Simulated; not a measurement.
AlH3: several calculations on one system

Part 1: Relaxation

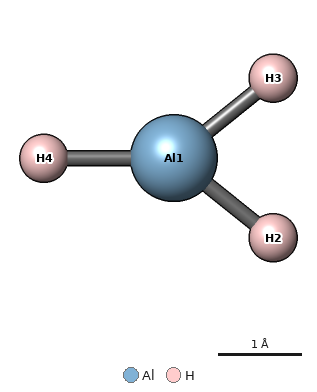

This is the input geometry for a relaxation of AlH₃. A ball-and-stick model, seen face on.

The run was meant to prepare an end point of a later path (reaction) calculation, from a guessed geometry; whether the relaxed structure still is that end point isn't judged here.

Level of theory: RKS r2SCAN/def2-SVP.

Input
```yaml
crystal:
  periodic: [false, false, false]
  atoms:
    - { symbol: Al, position_ang: [0.211979, -0.00034, 0.122371] }
    - { symbol: H, position_ang: [0.772758, 6.7e-05, 1.562881] }
    - { symbol: H, position_ang: [1.739933, 6.0e-05, -0.111962] }
    - { symbol: H, position_ang: [-1.15547, 0.000214, -0.66719] }
basis:
  gaussian: { orbitals: def2-SVP }
hamiltonian:
  xc: r2scan
relax:
  f_tol: 0.03
  max_steps: 50
```

Command:
```bash
dft run input.yaml --threads 1 --pin off --max-ram 2048MiB --backend cpu --events-out ev --progress --plain --runs-dir out
```

> What does the optimiser find from here?

The largest moves after the best rigid fit, 0.46 Å, are those of H2 and H3. By element the largest moves are H 0.46 Å, Al 0.21 Å. Some distances before and after: Al1–H2 1.546 → 1.589 Å, Al1–H4 1.579 → 1.589 Å. Bond angles that change, for instance: H2–Al1–H3 77.4° → 120.0°, H2–Al1–H4 141.3° → 120.0°. After 4 geometry steps the energy has fallen by 0.954 eV. Largest force component: 1.9 eV/Å at the start, 0.0028 eV/Å at the end. Cost: 4.5 s on 1 thread of Arm Neoverse V1, on a shared host, peak memory 0.09 GiB.

Final geometry:

```xyz
4

Al    0.3923    0.0000    0.2265
H     0.3923    0.0000    1.8154
H     1.7685    0.0000   -0.5677
H    -0.9838    0.0001   -0.5681
```

The end point in the same view:

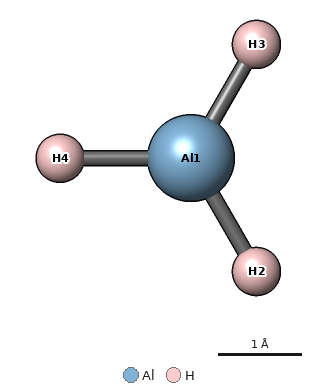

Part 2: Relaxation

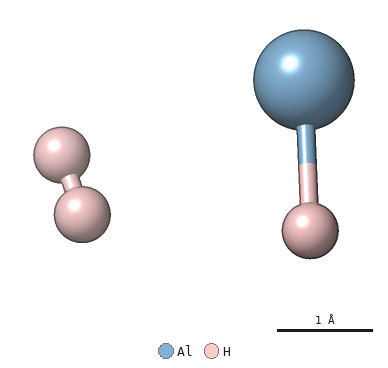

This is the input geometry for a relaxation of AlH₃. Style: ball-and-stick. Shown from a free direction.

The run was meant to prepare an end point of a later path (reaction) calculation, from a guessed geometry; whether the relaxed structure still is that end point isn't judged here.

The calculation used an electronic-structure code, RKS r2SCAN/def2-SVP.

The input:
```yaml
crystal:
  periodic: [false, false, false]
  atoms:
    - { symbol: Al, position_ang: [-1.097326, -0.253464, 0.522396] }
    - { symbol: H, position_ang: [1.600517, -0.016648, 1.048425] }
    - { symbol: H, position_ang: [1.631262, 0.136573, 0.346273] }
    - { symbol: H, position_ang: [-0.565253, 0.133539, -1.010994] }
basis:
  gaussian: { orbitals: def2-SVP }
hamiltonian:
  xc: r2scan
relax:
  f_tol: 0.03
  max_steps: 50
output:
  orbitals: {}
```

Command:
```bash
dft run input.yaml --threads 1 --pin off --max-ram 2048MiB --backend cpu --events-out ev --progress --plain --runs-dir out
```

Q: Predict the outcome.

A: After 3 accepted moves (4 points after the start) the energy has fallen by 0.060 eV. Largest force component: 1.7 eV/Å at the start, 0.0038 eV/Å at the end. The line search rejected the trial step at point 3 of the run, counted from 0. The largest move after the best rigid fit is that of Al1, 0.28 Å. By element the largest moves are Al 0.28 Å, H 0.27 Å. Near-neighbour distances that change, for instance: Al1–H2 2.759 → 2.231 Å, Al1–H3 2.762 → 2.277 Å, H2–H3 0.719 → 0.781 Å, Al1–H4 1.669 → 1.664 Å. Cost: 4.6 s on 1 thread of Arm Neoverse V1, on a shared host, peak memory 0.091 GiB.

Final geometry:

```xyz
4

Al   -0.8299   -0.2385    0.6132
H     1.3593   -0.0349    0.9941
H     1.3849    0.1272    0.2301
H    -0.3451    0.1462   -0.9314
```

After the run, drawn alike:

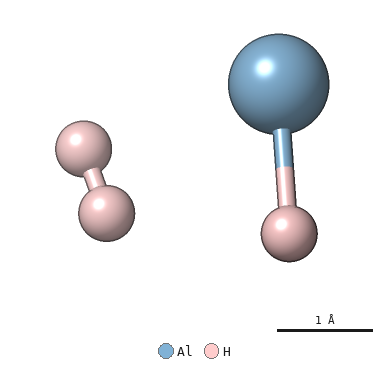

Limits of the set-up: the start holds two separate molecules, 2.6 Å apart at their closest, whose relative position is a soft coordinate and is computed without a dispersion correction.

Part 3: Path

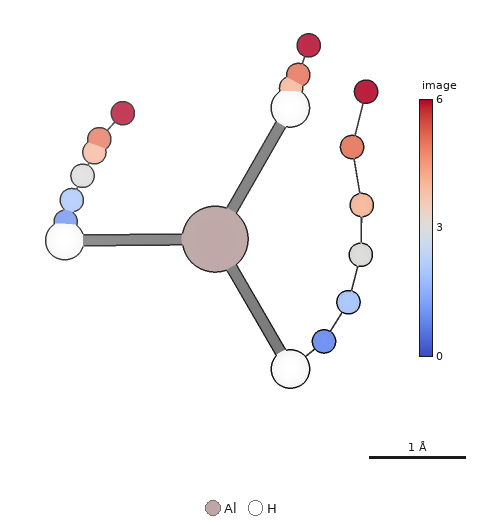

A nudged-elastic-band calculation for AlH3. Images are numbered from 0 (start) to 6 (end). The start is drawn whole; smaller spheres mark the moving atoms (H) in the later images, joined by lines and coloured by the number of the image. The picture is a ball-and-stick view, seen face on.

Level of theory: RKS r2SCAN/def2-SVP.

Input
```yaml
crystal:
  periodic: [false, false, false]
  atoms:
    - { symbol: Al, position_ang: [0.39225, 0.0, 0.226496] }
    - { symbol: H, position_ang: [0.392319, -3.2e-05, 1.815428] }
    - { symbol: H, position_ang: [1.768453, -4.2e-05, -0.567713] }
    - { symbol: H, position_ang: [-0.983823, 7.4e-05, -0.568111] }
basis:
  gaussian: { orbitals: def2-SVP }
hamiltonian:
  xc: r2scan
neb:
  order_check: false
  images: 5
  f_tol: 0.05
  max_iterations: 60
  final_atoms:
    - { symbol: Al, position_ang: [-0.81693758, -0.00088158, 0.71419359] }
    - { symbol: H, position_ang: [1.4033443, 0.00025066, 0.93592448] }
    - { symbol: H, position_ang: [1.39042459, 0.00026694, 0.15461758] }
    - { symbol: H, position_ang: [-0.40763232, 0.00036397, -0.89863565] }
  initial_path:
    images:
      - { positions_ang: [[0.39225, 0.0, 0.226496], [0.392319, -3.2e-05, 1.815428], [1.768453, -4.2e-05, -0.567713], [-0.983823, 7.4e-05, -0.568111]] }
      - { positions_ang: [[0.26150447, 7.03e-06, 0.15098945], [0.66405807, -3.986e-05, 1.63710172], [1.74983165, -4.775e-05, -0.24321547], [-1.10619519, 8.058e-05, -0.6387757]] }
      - { positions_ang: [[0.13075894, 1.406e-05, 0.0754829], [0.93579714, -4.772e-05, 1.45877543], [1.7312103, -5.35e-05, 0.08128206], [-1.22856738, 8.716e-05, -0.70944039]] }
      - { positions_ang: [[1.341e-05, 2.11e-05, -2.365e-05], [1.20753622, -5.558e-05, 1.28044915], [1.71258895, -5.925e-05, 0.40577959], [-1.35093957, 9.374e-05, -0.78010509]] }
      - { positions_ang: [[-0.27230359, -0.0002798, 0.23804876], [1.27280558, 4.65e-05, 1.16560759], [1.60520083, 4.948e-05, 0.32205892], [-1.03650382, 0.00018382, -0.81961528]] }
      - { positions_ang: [[-0.54462058, -0.00058069, 0.47612118], [1.33807494, 0.00014858, 1.05076603], [1.49781271, 0.00015821, 0.23833825], [-0.72206807, 0.0002739, -0.85912546]] }
      - { positions_ang: [[-0.81693758, -0.00088158, 0.71419359], [1.4033443, 0.00025066, 0.93592448], [1.39042459, 0.00026694, 0.15461758], [-0.40763232, 0.00036397, -0.89863565]] }
```

Launched with:
```bash
dft run input.yaml --threads 1 --pin off --max-ram 2048MiB --backend cpu --events-out ev --progress --plain --runs-dir out
```

### Describe the path and its energy.

Breaking: 2 Al–H (1.59 → 2.23–2.28 Å). Forming: H–H (2.75 → 0.78 Å). The highest point, image 4, lies 2.65 eV above the start and 1.14 eV above the end; the end is at +1.51 eV relative to the start. The band converged in 9 iterations. The largest component of the band force went from 7.7 to 0.028 eV/Å. The climbing image converged on the top of the path. Its vibrational analysis gives one imaginary mode (1130i cm⁻¹), as a transition state must have.
